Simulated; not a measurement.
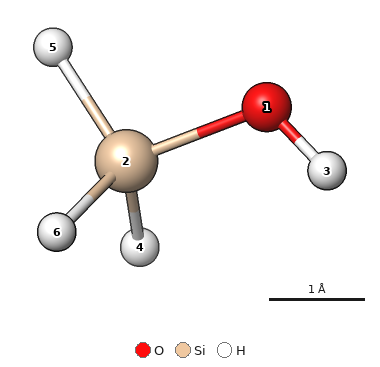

Fig. 1: The structure (ball-and-stick view, seen at a tilt; atoms are numbered from 1 in the order of the input). Bond lengths as drawn: H–O 0.97 Å, H–Si 1.48 to 1.49 Å and O–Si 1.67 Å.

**SiH₄O: frequency calculation**

SiH₄O, computed with MP2/6-31G*, RHF.

The geometry was optimised with MP2/6-31G*. Figures and captions count atoms from 1; the log counts them from 0 in places.

### Input
```yaml
crystal:
  periodic: [false, false, false]
  atoms:
    - {symbol: O, position_ang: [0.654155, -1.045368, 0.423228]}
    - {symbol: Si, position_ang: [-0.036695, 0.349210, -0.188225]}
    - {symbol: H, position_ang: [0.064316, -1.639269, 0.911347]}
    - {symbol: H, position_ang: [-1.130317, 0.056259, -1.153526]}
    - {symbol: H, position_ang: [1.054542, 1.069843, -0.876854]}
    - {symbol: H, position_ang: [-0.606002, 1.209325, 0.884029]}
basis:
  gaussian: {orbitals: "6-31G*"}
phonons: {temperatures: {t_min: 298.15, t_max: 298.15, t_step: 1}}
correlation: {method: mp2}
```

Run as:
```bash
dft run run.yaml --threads 1 --pin off --max-ram 3480MiB --events-out events.jsonl --progress --plain --runs-dir runs
```

### Log
```
Functional definition: HF
  name "HF"
  exchange = exact_x
  correlation = 0
these checks for a lower state are left out or cut short: cluster_reference
443 factors; integrals over basis functions are off by at most 4.9e-4 eV
mean field evaluation 1: about -9960.8954 eV, gradient 3.1e1 eV
mean field evaluation 2: about -9960.9054 eV, gradient 3.1e1 eV
mean field evaluation 4: about -9962.8698 eV, gradient 2.0e0 eV
mean field evaluation 8: about -9962.8858 eV, gradient 2.9e-4 eV
mean field -9962.88581408 eV, -366.1293005808 hartree, gradient 1.3e-6 eV, S^2 0.000000; 0 other end points of the search recorded, 0 dependent functions left out
6 core orbitals not correlated: weight in the atoms' cores, before any rotation towards them, 1.000 or more for the frozen orbitals, at most 0.000 for the correlated occupied ones
reference -9962.88581408 eV, -366.1293005808 hartree; 7, 7 occupied and 29, 29 virtual orbitals, 443 factors
second order -7.10655174 eV of doubles, -0.00000000 eV of singles
the calculation of the forces begins
these checks for a lower state are left out or cut short: starts, cluster_reference, orbital_swaps, neighbouring_geometries, increment
443 factors; integrals over basis functions are off by at most 4.9e-4 eV
mean field evaluation 16: about -9962.8827 eV, gradient 1.1e-1 eV
mean field -9962.88274016 eV, -366.1291876165 hartree, gradient 9.0e-7 eV, S^2 0.000000; 0 other end points of the search recorded, 0 dependent functions left out
[... from here on the field's lines of each further geometry are left out, up to the last ...]
6 core orbitals not correlated: weight in the atoms' cores, before any rotation towards them, 1.000 or more for the frozen orbitals, at most 0.000 for the correlated occupied ones
reference -9962.88546747 eV, -366.1292878432 hartree; 7, 7 occupied and 29, 29 virtual orbitals, 443 factors
second order -7.10686366 eV of doubles, -0.00000000 eV of singles
the calculation of the forces begins
these checks for a lower state are left out or cut short: starts, cluster_reference, orbital_swaps, neighbouring_geometries, increment
443 factors; integrals over basis functions are off by at most 4.9e-4 eV
mean field -9962.88608869 eV, -366.1293106726 hartree, gradient 1.7e-6 eV, S^2 0.000000; 0 other end points of the search recorded, 0 dependent functions left out
6 core orbitals not correlated: weight in the atoms' cores, before any rotation towards them, 1.000 or more for the frozen orbitals, at most 0.000 for the correlated occupied ones
reference -9962.88608869 eV, -366.1293106726 hartree; 7, 7 occupied and 29, 29 virtual orbitals, 443 factors
second order -7.10624187 eV of doubles, -0.00000000 eV of singles
the calculation of the forces begins
Total energy: -9969.99236581 eV, -366.3904615401 hartree
Atom 0 at     0.654155    -1.045368     0.423228 Å, force    -0.000228    -0.000388     0.000307 eV/Å
Atom 1 at    -0.036695     0.349210    -0.188225 Å, force     0.000316    -0.000027    -0.000070 eV/Å
Atom 2 at     0.064316    -1.639269     0.911347 Å, force     0.000226     0.000010    -0.000100 eV/Å
Atom 3 at    -1.130317     0.056259    -1.153526 Å, force    -0.000102     0.000029    -0.000190 eV/Å
Atom 4 at     1.054542     1.069843    -0.876854 Å, force    -0.000189     0.000154    -0.000040 eV/Å
Atom 5 at    -0.606002     1.209325     0.884029 Å, force    -0.000023     0.000222     0.000093 eV/Å
Dipole moment:    -0.294229    -0.073021     0.117125 e Å
Vibrations: 227.00 710.81 748.92 859.08 939.64 984.22 1015.12 1059.46 2302.75 2307.55 2361.41 3841.44 cm⁻¹, zero-point energy 1.076022 eV
Checks for a lower state left out: cluster_reference
```

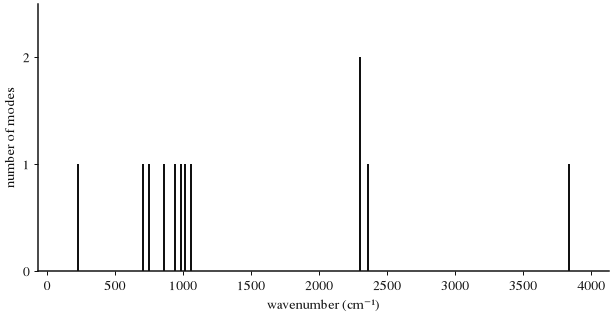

Fig. 2: Harmonic vibrational wavenumbers from the force constants; neighbouring modes closer than 16 cm⁻¹ are counted in one stick. 12 modes from 227 to 3841 cm⁻¹, none imaginary.

### Summary

```tsv
quantity	value
outcome	converged
total energy	−366.390462 hartree
SCF energy	−366.129301 hartree
MP2 energy	−366.390462 hartree
correlation energy	−0.261161 hartree
basis functions	42
largest force	0.001 eV/Å
SCF solution under orbital rotations	stable
zero-point energy	0.039543 hartree
wavenumbers, lowest and highest	227 and 3841 cm⁻¹
hardware	1 thread of Arm Neoverse V2, 24 GiB of memory available, shared host
wall time	12 s
peak memory	0.085 GiB
```
